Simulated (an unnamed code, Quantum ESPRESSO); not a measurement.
# Lattice dynamics of KMgH3 (Pm-3m) in two programs

Aim: the phonon dispersion of KMgH3 (Pm-3m), checked by a second program.

Calculated with Quantum ESPRESSO 7.5; DFT LDA, scalar-relativistic, plane waves, GBRV ultrasoft pseudopotentials.

## Step 1: Set-up

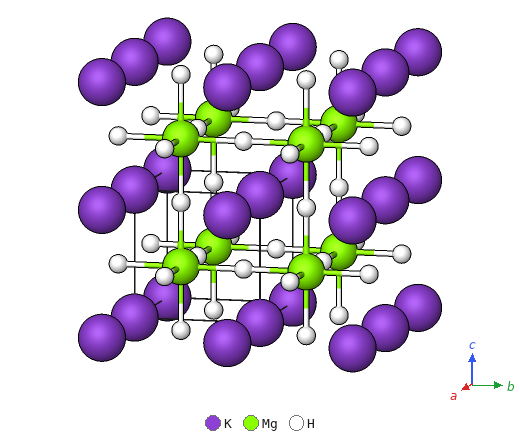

The starting structure, seen slightly off an axis (potassium purple, magnesium green, hydrogen white). 2×2×2 cells are drawn. Some periodic images of atoms are drawn too.

## Step 2: A first look

Before anything dear is run, a loose run with smearing shows whether this is a metal and how far the cell is from rest.

probe.in reads:

```
&CONTROL
  calculation = 'scf'
  prefix      = 'x'
  outdir      = './tmp'
  pseudo_dir  = './pseudo'
  tprnfor     = .true.
  tstress     = .true.
  verbosity   = 'high'
/
&SYSTEM
  ibrav       = 0
  nat         = 5
  ntyp        = 3
  ecutwfc     = 45.0
  ecutrho     = 270.0
  occupations = 'smearing'
  smearing    = 'gaussian'
  degauss     = 0.01
/
&ELECTRONS
  conv_thr         = 1.0d-07
  mixing_beta      = 0.7
  electron_maxstep = 100
/
ATOMIC_SPECIES
 K      39.0983  K.upf
 Mg     24.3050  Mg.upf
 H       1.0080  H.upf
CELL_PARAMETERS angstrom
     4.025000000    0.000000000    0.000000000
     0.000000000    4.025000000    0.000000000
     0.000000000    0.000000000    4.025000000
ATOMIC_POSITIONS crystal
 K      0.000000000   0.000000000   0.000000000
 Mg     0.500000000   0.500000000   0.500000000
 H      0.000000000   0.500000000   0.500000000
 H      0.500000000   0.000000000   0.500000000
 H      0.500000000   0.500000000   0.000000000
K_POINTS automatic
 4 4 4 0 0 0
```

Started as:

```sh
$ OMP_NUM_THREADS=1 mpirun -n 4 pw.x -nk 4 -in probe.in > probe.out
```

The program printed:

```text
[banners, grids, parts of the stress and lines that vanish by symmetry left out]
Program PWSCF v.7.5
     Message from routine setup:
     using ibrav=0 with symmetry is DISCOURAGED, use correct ibrav instead
[...]
kinetic-energy cutoff     =      45.0000  Ry
     charge density cutoff     =     270.0000  Ry
     scf convergence threshold =      1.0E-07
[...]
Exchange-correlation=  SLA  PZ   NOGX NOGC
                           (   1   1   0   0   0   0   0)
[...]
48 Sym. Ops., with inversion, found
[...]
(     0          1          0      )
                  (     0          0          1      )
[...]
(  0.0000000  1.0000000  0.0000000 )
                  (  0.0000000  0.0000000  1.0000000 )
[...]
(     0         -1          0      )
                  (     0          0          1      )
[...]
( -1.0000000  0.0000000  0.0000000 )
                  (  0.0000000  1.0000000  0.0000000 )
[...]
number of k points=    10  Gaussian smearing, width (Ry)=  0.0100
[...]
End of self-consistent calculation
[...]
the Fermi energy is     4.2361 ev
!    total energy              =    -185.58688567 Ry
[...]
convergence has been achieved in   6 iterations
[...]
atom    1 type  1   force =     0.00000000    0.00000000    0.00000000
     atom    2 type  2   force =     0.00000000    0.00000000    0.00000000
     atom    3 type  3   force =     0.00000000    0.00000000    0.00000000
     atom    4 type  3   force =     0.00000000    0.00000000    0.00000000
     atom    5 type  3   force =     0.00000000    0.00000000    0.00000000
[...]
Total force =     0.000000     Total SCF correction =     0.000000
[...]
total   stress  (Ry/bohr**3)                   (kbar)     P=      -31.45
[...]
XML data file, charge density, pseudopotentials, collected wavefunctions

   JOB DONE.
```

Elapsed: 3.1 s, on 4 MPI ranks of Arm Neoverse V2, shared host.

This step gave:

```yaml
volume_per_atom: 13.04 Å³
pressure: -3.145 GPa
gap_on_the_k_mesh: 2.055 eV
```

A gap of 2.1 eV opens on this mesh, so the crystal is taken as an insulator; the start stands at -3.1 GPa.

## Step 3: Relaxation

The harmonic expansion starts where the forces on the atoms vanish, and stress shifts the frequencies, so cell and atoms are relaxed with tight thresholds.

relax.in reads:

```
&CONTROL
  calculation   = 'vc-relax'
  prefix        = 'x'
  outdir        = './tmp'
  pseudo_dir    = './pseudo'
  tprnfor       = .true.
  tstress       = .true.
  forc_conv_thr = 2.0d-05
  etot_conv_thr = 1.0d-07
  nstep         = 40
/
&SYSTEM
  ibrav       = 0
  nat         = 5
  ntyp        = 3
  ecutwfc     = 45.0
  ecutrho     = 270.0
  occupations = 'fixed'
  nbnd        = 13
/
&ELECTRONS
  conv_thr         = 1.0d-11
  mixing_beta      = 0.7
  electron_maxstep = 100
/
&IONS
/
&CELL
  press_conv_thr = 0.2
/
ATOMIC_SPECIES
 K      39.0983  K.upf
 Mg     24.3050  Mg.upf
 H       1.0080  H.upf
CELL_PARAMETERS angstrom
     4.025000000    0.000000000    0.000000000
     0.000000000    4.025000000    0.000000000
     0.000000000    0.000000000    4.025000000
ATOMIC_POSITIONS crystal
 K      0.000000000   0.000000000   0.000000000
 Mg     0.500000000   0.500000000   0.500000000
 H      0.000000000   0.500000000   0.500000000
 H      0.500000000   0.000000000   0.500000000
 H      0.500000000   0.500000000   0.000000000
K_POINTS automatic
 6 6 6 0 0 0
```

Started as:

```sh
$ OMP_NUM_THREADS=1 mpirun -n 4 pw.x -nk 4 -in relax.in > relax.out
```

The program printed:

```text
[banners, grids, parts of the stress and lines that vanish by symmetry left out]
[banner, memory and clock lines left out]
Program PWSCF v.7.5

[...]
kinetic-energy cutoff     =      45.0000  Ry
     charge density cutoff     =     270.0000  Ry
     scf convergence threshold =      1.0E-11
[...]
energy convergence thresh.=      1.0E-07
     force convergence thresh. =      2.0E-05
     press convergence thresh. =      2.0E-01
     Exchange-correlation=  SLA  PZ   NOGX NOGC
                           (   1   1   0   0   0   0   0)
[...]
48 Sym. Ops., with inversion, found
[...]
number of k points=    20
[...]
c_bands:  1 eigenvalues not converged
[...]
End of self-consistent calculation
[...]
highest occupied, lowest unoccupied level (ev):     2.9197    4.9746
!    total energy              =    -185.58690929 Ry
[...]
convergence has been achieved in  13 iterations
[...]
atom    1 type  1   force =     0.00000000    0.00000000    0.00000000
     atom    2 type  2   force =     0.00000000    0.00000000    0.00000000
     atom    3 type  3   force =     0.00000000    0.00000000    0.00000000
     atom    4 type  3   force =     0.00000000    0.00000000    0.00000000
     atom    5 type  3   force =     0.00000000    0.00000000    0.00000000
     Total force =     0.000000     Total SCF correction =     0.000000
[...]
total   stress  (Ry/bohr**3)                   (kbar)     P=      -31.47
[...]
number of bfgs steps    =   0
[...]
CELL_PARAMETERS (angstrom)
[...]
ATOMIC_POSITIONS (crystal)
K                0.0000000000        0.0000000000        0.0000000000
Mg               0.5000000000        0.5000000000        0.5000000000
H                0.0000000000        0.5000000000        0.5000000000
H                0.5000000000        0.0000000000        0.5000000000
[...]
New effective cutoffs (rho, wfc):  272.45   45.48
[...]
End of self-consistent calculation
[...]
highest occupied, lowest unoccupied level (ev):     3.0338    5.1404
!    total energy              =    -185.58829126 Ry
[...]
convergence has been achieved in   6 iterations
[...]
atom    1 type  1   force =     0.00000000    0.00000000    0.00000000
     atom    2 type  2   force =     0.00000000    0.00000000    0.00000000
     atom    3 type  3   force =     0.00000000    0.00000000    0.00000000
     atom    4 type  3   force =     0.00000000    0.00000000    0.00000000
     atom    5 type  3   force =     0.00000000    0.00000000    0.00000000
     Total force =     0.000000     Total SCF correction =     0.000000
[...]
total   stress  (Ry/bohr**3)                   (kbar)     P=      -26.37
[...]
number of bfgs steps    =   1
[...]
WARNING: bfgs curvature condition failed, Theta= 0.965
[...]
CELL_PARAMETERS (angstrom)
[...]
ATOMIC_POSITIONS (crystal)
[...]
New effective cutoffs (rho, wfc):  276.90   46.23
[...]
End of self-consistent calculation
[...]
highest occupied, lowest unoccupied level (ev):     3.2093    5.3959
!    total energy              =    -185.58985277 Ry
[...]
convergence has been achieved in   7 iterations
[...]
atom    1 type  1   force =     0.00000000    0.00000000    0.00000000
     atom    2 type  2   force =     0.00000000    0.00000000    0.00000000
[...]
ATOMIC_POSITIONS (crystal)
[...]
New effective cutoffs (rho, wfc):  285.78   47.71
[...]
End of self-consistent calculation
[...]
highest occupied, lowest unoccupied level (ev):     3.5632    5.9118
!    total energy              =    -185.59107324 Ry
[...]
convergence has been achieved in   7 iterations
[...]
Total force =     0.000000     Total SCF correction =     0.000000
[...]
total   stress  (Ry/bohr**3)                   (kbar)     P=        0.25
[...]
number of bfgs steps    =   4
[...]
CELL_PARAMETERS (angstrom)
[...]
ATOMIC_POSITIONS (crystal)
[...]
New effective cutoffs (rho, wfc):  285.67   47.69
[...]
End of self-consistent calculation
[...]
highest occupied, lowest unoccupied level (ev):     3.5586    5.9051
!    total energy              =    -185.59107345 Ry
[...]
convergence has been achieved in   5 iterations
[...]
Total force =     0.000000     Total SCF correction =     0.000000
[...]
total   stress  (Ry/bohr**3)                   (kbar)     P=       -0.00
[...]
number of bfgs steps    =   5
[...]
small trust_radius: resetting bfgs history
[...]
CELL_PARAMETERS (angstrom)
[...]
ATOMIC_POSITIONS (crystal)
[...]
New effective cutoffs (rho, wfc):  285.67   47.69
[...]
End of self-consistent calculation
[...]
highest occupied, lowest unoccupied level (ev):     3.5586    5.9051
!    total energy              =    -185.59107345 Ry
[...]
convergence has been achieved in   2 iterations
[...]
atom    3 type  3   force =     0.00000000    0.00000000    0.00000000
     atom    4 type  3   force =     0.00000000    0.00000000    0.00000000
     atom    5 type  3   force =     0.00000000    0.00000000    0.00000000
     Total force =     0.000000     Total SCF correction =     0.000000
[...]
total   stress  (Ry/bohr**3)                   (kbar)     P=       -0.00
[...]
bfgs converged in   7 scf cycles and   6 bfgs steps
[...]
End of BFGS Geometry Optimization
     Final enthalpy           =    -185.5910734467 Ry
     File ./tmp/x.bfgs deleted, as requested
[...]
CELL_PARAMETERS (angstrom)
[...]
ATOMIC_POSITIONS (crystal)
[...]
H                0.5000000000        0.0000000000        0.5000000000
H                0.5000000000        0.5000000000        0.0000000000
[...]
Final scf calculation at the relaxed structure.
[...]
kinetic-energy cutoff     =      45.0000  Ry
     charge density cutoff     =     270.0000  Ry
     scf convergence threshold =      1.0E-13
[...]
press convergence thresh. =      2.0E-01
     Exchange-correlation=  SLA  PZ   NOGX NOGC
                           (   1   1   0   0   0   0   0)
[...]
48 Sym. Ops., with inversion, found
[...]
number of k points=    20
[...]
c_bands:  1 eigenvalues not converged
     c_bands:  1 eigenvalues not converged
     c_bands:  2 eigenvalues not converged
     c_bands:  2 eigenvalues not converged
     c_bands:  1 eigenvalues not converged
[...]
End of self-consistent calculation
[...]
highest occupied, lowest unoccupied level (ev):     3.5587    5.9053
!    total energy              =    -185.59070532 Ry
[...]
convergence has been achieved in  14 iterations
[...]
atom    1 type  1   force =     0.00000000    0.00000000    0.00000000
     atom    2 type  2   force =     0.00000000    0.00000000    0.00000000
     atom    3 type  3   force =     0.00000000    0.00000000    0.00000000
     atom    4 type  3   force =     0.00000000    0.00000000    0.00000000
     atom    5 type  3   force =     0.00000000    0.00000000    0.00000000
     Total force =     0.000000     Total SCF correction =     0.000000
[...]
total   stress  (Ry/bohr**3)                   (kbar)     P=       -1.23
[...]
XML data file, charge density, pseudopotentials, collected wavefunctions
```

Elapsed: 25 s, on 4 MPI ranks; 1.7 min of CPU time.

Step by step:

```csv
step,energy less that of the first step (eV),largest force (eV/Å),pressure (GPa),volume (Å³)
1,0.0000,0.0000,-3.15,65.21
2,-0.0188,0.0000,-2.64,64.17
3,-0.0400,0.0000,-1.81,62.63
4,-0.0559,0.0000,-0.41,60.36
5,-0.0567,0.0000,0.03,59.73
6,-0.0567,0.0000,0.00,59.77
7,-0.0567,0.0000,0.00,59.77
8,-0.0516,0.0000,-0.12,59.77
```

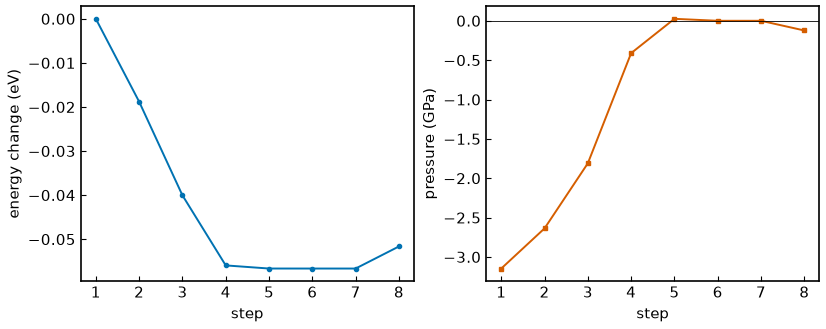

Energy and pressure along the relaxation.

```csv
"conventional cell, symmetrised",before,after,change
a (Å),4.025,3.910,-2.9 %
b (Å),4.025,3.910,-2.9 %
c (Å),4.025,3.910,-2.9 %
volume (Å³/atom),13.04,11.95,-8.3 %
```

The relaxed structure:

```
K Mg H
1.0
     3.90975    0.00000    0.00000
     0.00000    3.90975    0.00000
     0.00000    0.00000    3.90975
K Mg H
1 1 3
Direct
  0.00000 0.00000 0.00000
  0.50000 0.50000 0.50000
  0.00000 0.50000 0.50000
  0.50000 0.00000 0.50000
  0.50000 0.50000 0.00000
```

The last row of the table of steps is pw.x's closing run on a basis chosen anew for the final cell, so its energy can jump.

Read from the output:

| Property | Result |
| --- | --- |
| volume per atom | 11.95 Å³ |
| pressure | -0.123 GPa |
| gap on the k-mesh | 2.347 eV |

The volume changes by -8.3 % from the cell with which this run began.

## Step 4: Relaxing the cell and atoms

A variable-cell run keeps the plane waves of its start, so its end shows a stress on a fresh basis; a second run from that cell removes it.

Changes to relax.in since step 3:

```diff
@@ -35,5 +35,5 @@
 CELL_PARAMETERS angstrom
-     4.025000000    0.000000000    0.000000000
-     0.000000000    4.025000000    0.000000000
-     0.000000000    0.000000000    4.025000000
+     3.909750802    0.000000000    0.000000000
+     0.000000000    3.909750802    0.000000000
+     0.000000000    0.000000000    3.909750802
 ATOMIC_POSITIONS crystal
```

The program printed:

```text
[banners, grids, parts of the stress and lines that vanish by symmetry left out]
[banner, memory and clock lines left out]
Program PWSCF v.7.5

[...]
kinetic-energy cutoff     =      45.0000  Ry
     charge density cutoff     =     270.0000  Ry
     scf convergence threshold =      1.0E-11
[...]
energy convergence thresh.=      1.0E-07
     force convergence thresh. =      2.0E-05
     press convergence thresh. =      2.0E-01
     Exchange-correlation=  SLA  PZ   NOGX NOGC
                           (   1   1   0   0   0   0   0)
[...]
48 Sym. Ops., with inversion, found
[...]
number of k points=    20
[...]
End of self-consistent calculation
[...]
highest occupied, lowest unoccupied level (ev):     3.5587    5.9053
!    total energy              =    -185.59070532 Ry
[...]
convergence has been achieved in  13 iterations
[...]
atom    1 type  1   force =     0.00000000    0.00000000    0.00000000
     atom    2 type  2   force =     0.00000000    0.00000000    0.00000000
     atom    3 type  3   force =     0.00000000    0.00000000    0.00000000
     atom    4 type  3   force =     0.00000000    0.00000000    0.00000000
     atom    5 type  3   force =     0.00000000    0.00000000    0.00000000
     Total force =     0.000000     Total SCF correction =     0.000000
[...]
total   stress  (Ry/bohr**3)                   (kbar)     P=       -1.23
[...]
number of bfgs steps    =   0
[...]
CELL_PARAMETERS (angstrom)
[...]
ATOMIC_POSITIONS (crystal)
K                0.0000000000        0.0000000000        0.0000000000
Mg               0.5000000000        0.5000000000        0.5000000000
H                0.0000000000        0.5000000000        0.5000000000
H                0.5000000000        0.0000000000        0.5000000000
[...]
New effective cutoffs (rho, wfc):  269.87   45.02
[...]
End of self-consistent calculation
[...]
highest occupied, lowest unoccupied level (ev):     3.5635    5.9123
!    total energy              =    -185.59070721 Ry
[...]
convergence has been achieved in   4 iterations
[...]
atom    1 type  1   force =     0.00000000    0.00000000    0.00000000
     atom    2 type  2   force =     0.00000000    0.00000000    0.00000000
     atom    3 type  3   force =     0.00000000    0.00000000    0.00000000
     atom    4 type  3   force =     0.00000000    0.00000000    0.00000000
     atom    5 type  3   force =     0.00000000    0.00000000    0.00000000
     Total force =     0.000000     Total SCF correction =     0.000000
[...]
total   stress  (Ry/bohr**3)                   (kbar)     P=       -0.97
[...]
number of bfgs steps    =   1
[...]
CELL_PARAMETERS (angstrom)
[...]
ATOMIC_POSITIONS (crystal)
[...]
New effective cutoffs (rho, wfc):  270.04   45.05
[...]
End of self-consistent calculation
[...]
highest occupied, lowest unoccupied level (ev):     3.5707    5.9228
!    total energy              =    -185.59070919 Ry
[...]
convergence has been achieved in   6 iterations
[...]
atom    1 type  1   force =     0.00000000    0.00000000    0.00000000
     atom    2 type  2   force =     0.00000000    0.00000000    0.00000000
     atom    3 type  3   force =     0.00000000    0.00000000    0.00000000
     atom    4 type  3   force =     0.00000000    0.00000000    0.00000000
[...]
Total force =     0.000000     Total SCF correction =     0.000000
[...]
total   stress  (Ry/bohr**3)                   (kbar)     P=       -0.56
[...]
number of bfgs steps    =   2
[...]
CELL_PARAMETERS (angstrom)
[...]
ATOMIC_POSITIONS (crystal)
[...]
New effective cutoffs (rho, wfc):  270.28   45.09
[...]
End of self-consistent calculation
[...]
highest occupied, lowest unoccupied level (ev):     3.5808    5.9375
!    total energy              =    -185.59071020 Ry
[...]
convergence has been achieved in   6 iterations
[...]
Total force =     0.000000     Total SCF correction =     0.000000
[...]
total   stress  (Ry/bohr**3)                   (kbar)     P=        0.00
[...]
number of bfgs steps    =   3
[...]
small trust_radius: resetting bfgs history
[...]
CELL_PARAMETERS (angstrom)
[...]
ATOMIC_POSITIONS (crystal)
[...]
New effective cutoffs (rho, wfc):  270.28   45.09
[...]
End of self-consistent calculation
[...]
highest occupied, lowest unoccupied level (ev):     3.5808    5.9375
!    total energy              =    -185.59071020 Ry
[...]
convergence has been achieved in   1 iterations
[...]
atom    3 type  3   force =     0.00000000    0.00000000    0.00000000
     atom    4 type  3   force =     0.00000000    0.00000000    0.00000000
     atom    5 type  3   force =     0.00000000    0.00000000    0.00000000
     Total force =     0.000000     Total SCF correction =     0.000000
[...]
total   stress  (Ry/bohr**3)                   (kbar)     P=        0.00
[...]
bfgs converged in   5 scf cycles and   4 bfgs steps
[...]
End of BFGS Geometry Optimization
     Final enthalpy           =    -185.5907102034 Ry
     File ./tmp/x.bfgs deleted, as requested
[...]
CELL_PARAMETERS (angstrom)
[...]
ATOMIC_POSITIONS (crystal)
[...]
H                0.5000000000        0.0000000000        0.5000000000
H                0.5000000000        0.5000000000        0.0000000000
[...]
Final scf calculation at the relaxed structure.
[...]
kinetic-energy cutoff     =      45.0000  Ry
     charge density cutoff     =     270.0000  Ry
     scf convergence threshold =      1.0E-13
[...]
press convergence thresh. =      2.0E-01
     Exchange-correlation=  SLA  PZ   NOGX NOGC
                           (   1   1   0   0   0   0   0)
[...]
48 Sym. Ops., with inversion, found
[...]
number of k points=    20
[...]
c_bands:  1 eigenvalues not converged
     c_bands:  1 eigenvalues not converged
     c_bands:  2 eigenvalues not converged
     c_bands:  1 eigenvalues not converged
     c_bands:  1 eigenvalues not converged
[...]
End of self-consistent calculation
[...]
highest occupied, lowest unoccupied level (ev):     3.5808    5.9375
!    total energy              =    -185.59070026 Ry
[...]
convergence has been achieved in  15 iterations
[...]
atom    1 type  1   force =     0.00000000    0.00000000    0.00000000
     atom    2 type  2   force =     0.00000000    0.00000000    0.00000000
     atom    3 type  3   force =     0.00000000    0.00000000    0.00000000
     atom    4 type  3   force =     0.00000000    0.00000000    0.00000000
     atom    5 type  3   force =     0.00000000    0.00000000    0.00000000
     Total force =     0.000000     Total SCF correction =     0.000000
[...]
total   stress  (Ry/bohr**3)                   (kbar)     P=       -0.03
[...]
XML data file, charge density, pseudopotentials, collected wavefunctions
```

Elapsed: 14 s, on 4 MPI ranks; 57 s of CPU time.

Little changed from the start: no atom moved by 0.005 Å and no cell edge by 0.1 %.

The last row of the table of steps is pw.x's closing run on a basis chosen anew for the final cell, so its energy can jump.

Numbers from this step:

```
volume per atom   : 11.92 Å³
pressure          : -0.003000 GPa
gap on the k-mesh : 2.357 eV
```

The volume changes by -0.3 % from the cell with which this run began.

(Part 1 of 4 ends here.)

[Host names and launcher messages were left out of these logs when they were recorded.]

[Logs are printed without paths, hosts, clocks, repeated set-up lines and the standing remarks that a program may print on its own settings, such as how far it seeks lower states.]

[Hosts, paths, dates, database ids (printed as entryN), source tags and the programs' standing remarks are cut or masked in the printed files.]
